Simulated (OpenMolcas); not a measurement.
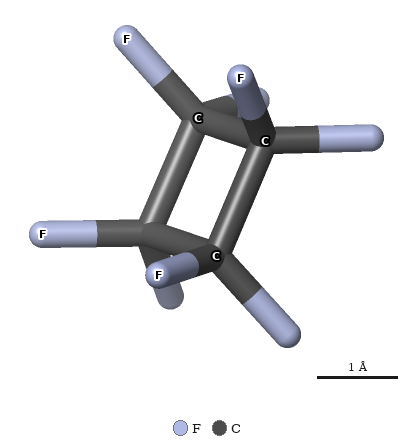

Figure 1. The structure (stick view, seen at a tilt). Bond lengths as drawn: C–C 1.57 Å and C–F 1.33 Å.

## Single-point calculation, with input and output: C₄F₈ (part 1 of 2)

C₄F₈ (octafluorocyclobutane), SMILES FC1(F)C(F)(F)C(F)(F)C1(F)F, computed with CASPT2/ANO-S-VDZ (OpenMolcas 26.06).

The geometry comes from this level: GFN2-xTB.

Output:
```
--- Start Module: gateway ---

                                              &GATEWAY

                       available to each process: 1.9 GB of memory, 1 thread

++    Symmetry information:
      ---------------------

                    Character Table for C1

                             E
                    a        1  x, y, xy, Rz, z, xz, Ry, yz, Rx, I
--

++    Basis set information:
      ----------------------

      Basis set label: F.ANO-S...3S2P.

      Electronic valence basis set:
      ------------------
      Associated Effective Charge   9.000000 au
      Associated Actual Charge      9.000000 au
      Nuclear Model: Point charge

      Shell  nPrim  nBasis  Cartesian Spherical Contaminant
         s      10       3        X
         p       6       2        X

      Basis set label: C.ANO-S...3S2P.

      Electronic valence basis set:
      ------------------
      Associated Effective Charge   6.000000 au
      Associated Actual Charge      6.000000 au
      Nuclear Model: Point charge

      Shell  nPrim  nBasis  Cartesian Spherical Contaminant
         s      10       3        X
         p       6       2        X

      Basis set label: F.ANO-S...3S2P.

      Electronic valence basis set:
      ------------------
      Associated Effective Charge   9.000000 au
      Associated Actual Charge      9.000000 au
      Nuclear Model: Point charge

      Shell  nPrim  nBasis  Cartesian Spherical Contaminant
         s      10       3        X
         p       6       2        X

      Basis set label: C.ANO-S...3S2P.

      Electronic valence basis set:
      ------------------
      Associated Effective Charge   6.000000 au
      Associated Actual Charge      6.000000 au
      Nuclear Model: Point charge

      Shell  nPrim  nBasis  Cartesian Spherical Contaminant
         s      10       3        X
         p       6       2        X

      Basis set label: F.ANO-S...3S2P.

      Electronic valence basis set:
      ------------------
      Associated Effective Charge   9.000000 au
      Associated Actual Charge      9.000000 au
      Nuclear Model: Point charge

      Shell  nPrim  nBasis  Cartesian Spherical Contaminant
         s      10       3        X
         p       6       2        X

      Basis set label: C.ANO-S...3S2P.

      Electronic valence basis set:
      ------------------
      Associated Effective Charge   6.000000 au
      Associated Actual Charge      6.000000 au
      Nuclear Model: Point charge

      Shell  nPrim  nBasis  Cartesian Spherical Contaminant
         s      10       3        X
         p       6       2        X

      Basis set label: F.ANO-S...3S2P.

      Electronic valence basis set:
      ------------------
      Associated Effective Charge   9.000000 au
      Associated Actual Charge      9.000000 au
      Nuclear Model: Point charge

      Shell  nPrim  nBasis  Cartesian Spherical Contaminant
         s      10       3        X
         p       6       2        X

      Basis set label: C.ANO-S...3S2P.

      Electronic valence basis set:
      ------------------
      Associated Effective Charge   6.000000 au
      Associated Actual Charge      6.000000 au
      Nuclear Model: Point charge

      Shell  nPrim  nBasis  Cartesian Spherical Contaminant
         s      10       3        X
         p       6       2        X

      Basis set label: F.ANO-S...3S2P.

      Electronic valence basis set:
      ------------------
      Associated Effective Charge   9.000000 au
      Associated Actual Charge      9.000000 au
      Nuclear Model: Point charge

      Shell  nPrim  nBasis  Cartesian Spherical Contaminant
         s      10       3        X
         p       6       2        X
--

++    Molecular structure info:
      -------------------------

                    ************************************************
                    **** Cartesian Coordinates / bohr, angstrom ****
                    ************************************************

     Center  Label                x              y              z                     x              y              z
        1      F1               3.288464       2.062277       1.349113              1.740180       1.091310       0.713920
        2      C2               1.737924       1.103695      -0.393668              0.919670       0.584050      -0.208320
        3      F3               2.636319       1.700300      -2.672451              1.395080       0.899760      -1.414200
        4      C4              -1.121439       1.771014       0.014872             -0.593440       0.937180       0.007870
        5      F5              -2.244088       2.811988      -1.988483             -1.187520       1.488040      -1.052260
        6      F6              -1.580000       3.221681       2.025219             -0.836100       1.704840       1.071700
        7      C7              -1.735713      -1.102674       0.407104             -0.918500      -0.583510       0.215430
        8      F8              -3.313918      -2.079152      -1.298015             -1.753650      -1.100240      -0.686880
        9      F9              -2.596692      -1.675885       2.707259             -1.374110      -0.886840       1.432620
       10      C10              1.119077      -1.772374      -0.030330              0.592190      -0.937900      -0.016050
       11      F11              1.553317      -3.194431      -2.067096              0.821980      -1.690420      -1.093860
       12      F12              2.256749      -2.846457       1.946437              1.194220      -1.506280       1.030010

                    ***************************************
                    *    InterNuclear Distances / bohr    *
                    ***************************************

               1 F1            2 C2            3 F3            4 C4            5 F5            6 F6
    1 F1       0.000000
    2 C2       2.521971        0.000000
    3 F3       4.090146        2.521092        0.000000
    4 C4       4.616522        2.964486        4.620330        0.000000
    5 F5       6.504671        4.617155        5.051933        2.521389        0.000000
    6 F6       5.050077        4.620119        6.493077        2.521152        4.088847        0.000000
    7 C7       6.012209        4.192309        6.037797        2.964668        4.617560        4.619804
    8 F8       8.231049        6.038996        7.181828        4.621084        5.054160        6.492241
    9 F9       7.103060        6.010882        8.229478        4.615889        6.505023        5.048266
   10 C10      4.616671        2.964247        4.619772        4.192559        6.013453        6.037457
   11 F11      6.504936        4.616094        5.049528        6.012034        7.106584        8.229897
   12 F12      5.051425        4.620494        6.492395        6.038553        8.231593        7.179773

               7 C7            8 F8            9 F9           10 C10          11 F11          12 F12
    7 C7       0.000000
    8 F8       2.520252        0.000000
    9 F9       2.522017        4.088920        0.000000
   10 C10      2.964739        4.620886        4.616345        0.000000
   11 F11      4.616799        5.052258        6.505615        2.521750        0.000000
   12 F12      4.620615        6.492115        5.050245        2.521023        4.089541        0.000000

                    *******************************************
                    *    InterNuclear Distances / angstrom    *
                    *******************************************

               1 F1            2 C2            3 F3            4 C4            5 F5            6 F6
    1 F1       0.000000
    2 C2       1.334570        0.000000
    3 F3       2.164412        1.334104        0.000000
    4 C4       2.442958        1.568739        2.444973        0.000000
    5 F5       3.442123        2.443293        2.673368        1.334261        0.000000
    6 F6       2.672385        2.444862        3.435988        1.334136        2.163725        0.000000
    7 C7       3.181524        2.218475        3.195064        1.568835        2.443508        2.444695
    8 F8       4.355684        3.195699        3.800460        2.445372        2.674547        3.435546
    9 F9       3.758778        3.180822        4.354852        2.442623        3.442310        2.671427
   10 C10      2.443037        1.568612        2.444678        2.218607        3.182182        3.194885
   11 F11      3.442264        2.442732        2.672095        3.181431        3.760642        4.355074
   12 F12      2.673099        2.445060        3.435627        3.195465        4.355971        3.799372

               7 C7            8 F8            9 F9           10 C10          11 F11          12 F12
    7 C7       0.000000
    8 F8       1.333660        0.000000
    9 F9       1.334594        2.163763        0.000000
   10 C10      1.568872        2.445267        2.442865        0.000000
   11 F11      2.443105        2.673540        3.442623        1.334453        0.000000
   12 F12      2.445124        3.435479        2.672474        1.334068        2.164092        0.000000

                    **************************************
                    *    Valence Bond Angles / degree    *
                    **************************************
                          Atom centers                 Phi
                      1 F1       2 C2       3 F3       108.40
                      1 F1       2 C2       4 C4       114.34
                      1 F1       2 C2      10 C10      114.36
                      3 F3       2 C2       4 C4       114.52
                      3 F3       2 C2      10 C10      114.51
                      4 C4       2 C2      10 C10       90.01
                      2 C2       4 C4       5 F5       114.39
                      2 C2       4 C4       6 F6       114.51
                      2 C2       4 C4       7 C7        89.99
                      5 F5       4 C4       6 F6       108.36
                      5 F5       4 C4       7 C7       114.40
                      6 F6       4 C4       7 C7       114.49
                      4 C4       7 C7       8 F8       114.57
                      4 C4       7 C7       9 F9       114.31
                      4 C4       7 C7      10 C10       90.00
                      8 F8       7 C7       9 F9       108.37
                      8 F8       7 C7      10 C10      114.56
                      9 F9       7 C7      10 C10      114.33
                      2 C2      10 C10      7 C7        90.00
                      2 C2      10 C10     11 F11      114.34
                      2 C2      10 C10     12 F12      114.54
                      7 C7      10 C10     11 F11      114.35
                      7 C7      10 C10     12 F12      114.52
                     11 F11     10 C10     12 F12      108.38

           ***************************************************************
           *              Valence Dihedral Angles / degree               *
           ***************************************************************
                    Atom centers                       Phi1     Phi2     Theta
           1 F1       2 C2       4 C4       5 F5        114.34   114.39   126.68
           1 F1       2 C2       4 C4       6 F6        114.34   114.51     0.75
           1 F1       2 C2       4 C4       7 C7        114.34    89.99  -116.35
           3 F3       2 C2       4 C4       5 F5        114.52   114.39     0.73
           3 F3       2 C2       4 C4       6 F6        114.52   114.51  -125.20
           3 F3       2 C2       4 C4       7 C7        114.52    89.99   117.70
           1 F1       2 C2      10 C10      7 C7        114.36    90.00   116.34
           1 F1       2 C2      10 C10     11 F11       114.36   114.34  -126.75
           1 F1       2 C2      10 C10     12 F12       114.36   114.54    -0.81
           3 F3       2 C2      10 C10      7 C7        114.51    90.00  -117.71
           3 F3       2 C2      10 C10     11 F11       114.51   114.34    -0.80
           3 F3       2 C2      10 C10     12 F12       114.51   114.54   125.15
           4 C4       2 C2      10 C10      7 C7         90.01    90.00    -0.57
           4 C4       2 C2      10 C10     11 F11        90.01   114.34   116.34
           4 C4       2 C2      10 C10     12 F12        90.01   114.54  -117.71
           5 F5       4 C4       2 C2      10 C10       114.39    90.01  -116.40
           6 F6       4 C4       2 C2      10 C10       114.51    90.01   117.67
           7 C7       4 C4       2 C2      10 C10        89.99    90.01     0.57
           2 C2       4 C4       7 C7       8 F8         89.99   114.57  -117.76
           2 C2       4 C4       7 C7       9 F9         89.99   114.31   116.31
           2 C2       4 C4       7 C7      10 C10        89.99    90.00    -0.57
           5 F5       4 C4       7 C7       8 F8        114.40   114.57    -0.80
           5 F5       4 C4       7 C7       9 F9        114.40   114.31  -126.74
           5 F5       4 C4       7 C7      10 C10       114.40    90.00   116.39
           6 F6       4 C4       7 C7       8 F8        114.49   114.57   125.12
           6 F6       4 C4       7 C7       9 F9        114.49   114.31    -0.81
           6 F6       4 C4       7 C7      10 C10       114.49    90.00  -117.68
           4 C4       7 C7      10 C10     11 F11        90.00   114.35  -116.33
           4 C4       7 C7      10 C10     12 F12        90.00   114.52   117.72
           8 F8       7 C7      10 C10     11 F11       114.56   114.35     0.87
           8 F8       7 C7      10 C10     12 F12       114.56   114.52  -125.07
           9 F9       7 C7      10 C10     11 F11       114.33   114.35   126.81
           9 F9       7 C7      10 C10     12 F12       114.33   114.52     0.87
           2 C2      10 C10      7 C7       4 C4         90.00    90.00     0.57
           2 C2      10 C10      7 C7       8 F8         90.00   114.56   117.77
           2 C2      10 C10      7 C7       9 F9         90.00   114.33  -116.29
--

            Nuclear Potential Energy            887.81954623 au

--- Stop Module: gateway /rc=_RC_ALL_IS_WELL_ ---

--- Start Module: seward ---

                                              &SEWARD

                       available to each process: 1.9 GB of memory, 1 thread

               SEWARD will generate:
                  Multipole Moment integrals up to order  2
                  Kinetic Energy integrals
                  Nuclear Attraction integrals (point charge)
                  One-Electron Hamiltonian integrals
                  Velocity integrals
                  Orbital angular momentum around (  0.0000   0.0000   0.0001 )
                  Velocity quadrupole around (  0.0000   0.0000   0.0001 )
                  RI decomposed two-electron repulsion integrals stored Cholesky style
                   - acCD auxiliary basis
                   - CD Threshold:   1.00E-04

                   Integrals are discarded if absolute value <: 1.00E-14
                   Integral cutoff threshold is set to       <: 1.00E-16

            Nuclear Potential Energy            887.81954623 au

      Basis set specifications :
      Symmetry species         a
      Basis functions          108

--- Stop Module: seward /rc=_RC_ALL_IS_WELL_ ---
--- Module seward spent 1 second ---

--- Start Module: rasscf ---

                                              &RASSCF

                       available to each process: 1.9 GB of memory, 1 thread

      Header of the ONEINT file:
      --------------------------

      OrdInt status: non-squared

      Cartesian coordinates in angstrom:
      -----------------------------------------------------
      No.  Label        X            Y            Z
      -----------------------------------------------------
       1   F1         1.74018000   1.09131000   0.71392000
       2   C2         0.91967000   0.58405000  -0.20832000
       3   F3         1.39508000   0.89976000  -1.41420000
       4   C4        -0.59344000   0.93718000   0.00787000
       5   F5        -1.18752000   1.48804000  -1.05226000
       6   F6        -0.83610000   1.70484000   1.07170000
       7   C7        -0.91850000  -0.58351000   0.21543000
       8   F8        -1.75365000  -1.10024000  -0.68688000
       9   F9        -1.37411000  -0.88684000   1.43262000
      10   C10        0.59219000  -0.93790000  -0.01605000
      11   F11        0.82198000  -1.69042000  -1.09386000
      12   F12        1.19422000  -1.50628000   1.03001000
      -----------------------------------------------------
      Nuclear repulsion energy =  887.81954623

++    Wave function specifications:
      -----------------------------
```

Run time: the OpenMolcas run behind this (12 atoms in its input) took 8.7 s on one thread of Arm Neoverse V2. Command: `pymolcas step3.input > step3.log`. The host was shared with other jobs.
